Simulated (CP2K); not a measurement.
**BH2F (SMILES BF): PBE/TZV2P-MOLOPT-PBE-GTH (core potential)**

Aim: the vertical ionisation energy of BH2F at PBE/TZV2P-MOLOPT-PBE-GTH (core potential), from 2 runs. 

The calculation is run with CP2K 2026.2.

1 further run of the same task is left out (set aside as unsound or not needed).

## Step 1: The molecule

BH2F: 4 atoms, total charge 0, spin state singlet. SMILES: `BF`. The shape is that of a PBE0-D4/def2-TZVP optimisation.

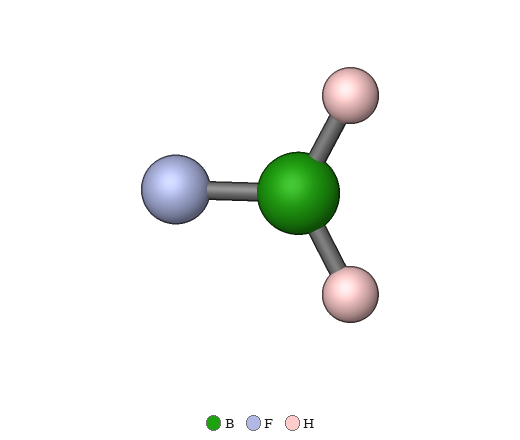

The structure, seen from a chosen angle (boron green, fluorine light blue, hydrogen pink).

## Step 2: The energy at PBE/TZV2P-MOLOPT-PBE-GTH (core potential)

Contents of molecule.xyz:

```xyz
4

B     -0.027300    -0.004000    -0.030800
F      1.061200    -0.296700     0.649900
H     -1.012500    -0.649100     0.186200
H      0.034200     0.889600    -0.825600
```

Contents of job.inp:

```
&GLOBAL
  PROJECT job
  RUN_TYPE ENERGY
  PRINT_LEVEL MEDIUM
&END

&FORCE_EVAL
  METHOD QS
  &DFT
    BASIS_SET_FILE_NAME BASIS_MOLOPT_UZH
    POTENTIAL_FILE_NAME POTENTIAL_UZH
    &QS
      METHOD GPW
      EPS_DEFAULT 1.0E-10
    &END
    &MGRID
      CUTOFF 400
      REL_CUTOFF 50
      NGRIDS 4
    &END
    &POISSON
      PERIODIC NONE
      POISSON_SOLVER MULTIPOLE
    &END
    &SCF
      SCF_GUESS ATOMIC
      EPS_SCF 1.0E-06
      MAX_SCF 30
      &OT
        MINIMIZER DIIS
        PRECONDITIONER FULL_ALL
      &END
      &OUTER_SCF
        EPS_SCF 1.0E-06
        MAX_SCF 8
      &END
    &END
    &XC
      &XC_FUNCTIONAL PBE
      &END
    &END
    &PRINT
      &MOMENTS
        PERIODIC F
        REFERENCE COM
        MAX_MOMENT 1
      &END
      &MO_CUBES
        NLUMO 1
        NHOMO -1
        WRITE_CUBE F
      &END
      &HIRSHFELD OFF
      &END
    &END
  &END
  &SUBSYS
    &CELL
      ABC 9.1 8.5 8.5
      PERIODIC NONE
    &END
    &TOPOLOGY
      COORD_FILE_NAME molecule.xyz
      COORD_FILE_FORMAT XYZ
      &CENTER_COORDINATES
      &END
    &END
    &KIND B
      BASIS_SET TZV2P-MOLOPT-PBE-GTH-q3
      POTENTIAL GTH-PBE-q3
    &END
    &KIND F
      BASIS_SET TZV2P-MOLOPT-PBE-GTH-q7
      POTENTIAL GTH-PBE-q7
    &END
    &KIND H
      BASIS_SET TZV2P-MOLOPT-PBE-GTH-q1
      POTENTIAL GTH-PBE-q1
    &END
  &END
&END
```

Command:

```bash
$ OMP_NUM_THREADS=1 cp2k.psmp job.inp > job.out
```

Log:

```text
CP2K| version string:                                       CP2K version 2026.2
[...]
 GLOBAL| Method name                                                        CP2K
[...]
 GLOBAL| Run type                                                         ENERGY
[...]
 DFT| Spin restricted Kohn-Sham (RKS) calculation                            RKS
 DFT| Multiplicity                                                             1
[...]
 DFT| Charge                                                                   0
[...]
 FUNCTIONAL| PBE:
 QS| Method:                                                                 GPW
[...]
 QS| Density cutoff [a.u.]:                                                200.0
[...]
 QS| Relative density cutoff [a.u.]:                                        25.0
[...]
                             - Atoms:                                          4
[...]
                             - Spherical basis functions:                     86
[...]
 Number of electrons:                                                         12
[...]
     1 OT DIIS     0.15E+00    0.7     0.16431386       -27.5989011504 -2.76E+01
[...]
    17 OT DIIS     0.15E+00    0.7     0.00000042       -28.2748790356 -5.32E-11
  *** SCF run converged in    17 steps ***
[...]
  Overlap energy of the core charge distribution:               0.00000407082637
  Self energy of the core charge distribution:                -73.22028810360551
  Core Hamiltonian energy:                                     21.14215358060311
  Hartree energy:                                              30.22536953599955
  Exchange-correlation energy:                                 -6.42211811940526
  Total energy:                                               -28.27487903558175
[...]
                     Mulliken Population Analysis
 #  Atom  Element  Kind  Atomic population                           Net charge
       1     B        1          2.668335                              0.331665
       2     F        2          7.262900                             -0.262900
       3     H        3          1.034484                             -0.034484
       4     H        3          1.034281                             -0.034281
 # Total charge                             12.000000                 -0.000000
[...]
  Dipole moment [Debye]
    X= -0.5314974E+00 Y=  0.1433651E+00 Z= -0.3331693E+00  Total=      0.6434631
[...]
 HOMO - LUMO gap [eV] :    5.598273
 ENERGY| Total FORCE_EVAL ( QS ) energy [hartree]            -28.274879035581748
[...]
```

Run time: 14 s. Hardware: 1 thread of Arm Neoverse V2, shared host; peak memory 0.61 GiB.

## Step 3: The doublet cation at the same level

Contents of molecule.inp:

```
&GLOBAL
   PROJECT molecule
   RUN_TYPE ENERGY
   PRINT_LEVEL MEDIUM
&END GLOBAL

&FORCE_EVAL
   METHOD QS
   &DFT
      BASIS_SET_FILE_NAME BASIS_MOLOPT_UZH
      POTENTIAL_FILE_NAME POTENTIAL_UZH
      CHARGE 1
      MULTIPLICITY 2
      UKS T
      &QS
         METHOD GPW
         EPS_DEFAULT 1.0E-10
      &END QS
      &MGRID
         CUTOFF 400
         REL_CUTOFF 50
         NGRIDS 4
      &END MGRID
      &POISSON
         PERIODIC NONE
         POISSON_SOLVER MULTIPOLE
      &END POISSON
      &SCF
         SCF_GUESS ATOMIC
         EPS_SCF 1.0E-06
         MAX_SCF 40
         &OT
            MINIMIZER DIIS
            PRECONDITIONER FULL_ALL
         &END OT
         &OUTER_SCF
            EPS_SCF 1.0E-06
            MAX_SCF 6
         &END OUTER_SCF
      &END SCF
      &XC
         &XC_FUNCTIONAL PBE
         &END XC_FUNCTIONAL
      &END XC
      &PRINT
         &MOMENTS
            PERIODIC F
            REFERENCE COM
            MAX_MOMENT 1
         &END MOMENTS
         &MO_CUBES
            NLUMO 3
            NHOMO -1
            WRITE_CUBE F
         &END MO_CUBES
         &HIRSHFELD OFF
         &END HIRSHFELD
      &END PRINT
   &END DFT
   &SUBSYS
      &CELL
         ABC 9.1 8.5 8.5
         PERIODIC NONE
      &END CELL
      &COORD
         B     -0.027300    -0.004000    -0.030800
         F      1.061200    -0.296700     0.649900
         H     -1.012500    -0.649100     0.186200
         H      0.034200     0.889600    -0.825600
      &END COORD
      &TOPOLOGY
         &CENTER_COORDINATES
         &END CENTER_COORDINATES
      &END TOPOLOGY
      &KIND B
         BASIS_SET TZV2P-MOLOPT-PBE-GTH-q3
         POTENTIAL GTH-PBE-q3
      &END KIND
      &KIND F
         BASIS_SET TZV2P-MOLOPT-PBE-GTH-q7
         POTENTIAL GTH-PBE-q7
      &END KIND
      &KIND H
         BASIS_SET TZV2P-MOLOPT-PBE-GTH-q1
         POTENTIAL GTH-PBE-q1
      &END KIND
   &END SUBSYS
&END FORCE_EVAL
```

Command:

```bash
$ OMP_NUM_THREADS=1 cp2k.psmp -i molecule.inp > molecule.out 2>&1
```

Log, shortened:

```text
CP2K| version string:                                       CP2K version 2026.2
[...]
 GLOBAL| Method name                                                        CP2K
[...]
 GLOBAL| Run type                                                         ENERGY
[...]
 DFT| Spin unrestricted (spin-polarized) Kohn-Sham calculation               UKS
 DFT| Multiplicity                                                             2
[...]
 DFT| Charge                                                                   1
[...]
 FUNCTIONAL| PBE:
 QS| Method:                                                                 GPW
[...]
 QS| Density cutoff [a.u.]:                                                200.0
[...]
 QS| Relative density cutoff [a.u.]:                                        25.0
[...]
                             - Atoms:                                          4
[...]
                             - Spherical basis functions:                     86
[...]
 Number of electrons:                                                          6
[...]
     1 OT DIIS     0.15E+00    1.2     0.10551618       -26.8189122877 -2.68E+01
[...]
    22 OT DIIS     0.15E+00    1.2     0.00000063       -27.8315416921 -2.77E-10
  *** SCF run converged in    22 steps ***
[...]
  Overlap energy of the core charge distribution:               0.00000407082637
  Self energy of the core charge distribution:                -73.22028810360551
  Core Hamiltonian energy:                                     20.62704504061924
  Hartree energy:                                              30.80633766368937
  Exchange-correlation energy:                                 -6.04464036359241
  Total energy:                                               -27.83154169206295
[...]
                     Mulliken Population Analysis
 #  Atom  Element  Kind  Atomic population (alpha,beta) Net charge  Spin moment
       1     B        1         1.275836     1.055645     0.668519     0.220192
       2     F        2         3.669093     3.389874    -0.058967     0.279219
       3     H        3         0.527522     0.277226     0.195252     0.250296
       4     H        3         0.527549     0.277255     0.195196     0.250294
[...]
  Dipole moment [Debye]
    X= -0.3349975E+01 Y=  0.9031312E+00 Z= -0.2097621E+01  Total=      4.0543794
[...]
 HOMO - LUMO gap [eV] :    3.528881
 ENERGY| Total FORCE_EVAL ( QS ) energy [hartree]            -27.831541692062945
[...]
```

Wall time 30 s (1 thread of Arm Neoverse V2, shared host); peak memory 0.77 GiB.

## Step 4: Results

Level: PBE/TZV2P-MOLOPT-PBE-GTH (core potential).

| quantity | value |
| --- | --- |
| singlet BH2F: total energy | -28.27488 Eh |
| singlet BH2F: dipole moment | 0.64 D |
| singlet BH2F: HOMO energy | -7.75 eV |
| singlet BH2F: LUMO energy | -2.16 eV |
| singlet BH2F: HOMO–LUMO gap | 5.60 eV |
| doublet cation: total energy | -27.83154 Eh |
| doublet cation: HOMO energy (highest over α and β) | -18.03 eV |
| doublet cation: LUMO energy (lowest over α and β) | -16.41 eV |
| doublet cation: ⟨S²⟩ | 0.754 |
| vertical ionisation energy (to the doublet cation) | 12.064 eV |

The vertical ionisation energy comes to 12.06 eV (278 kcal/mol). The negative HOMO energy of the first species, 7.75 eV, lies 4.31 eV below that difference.
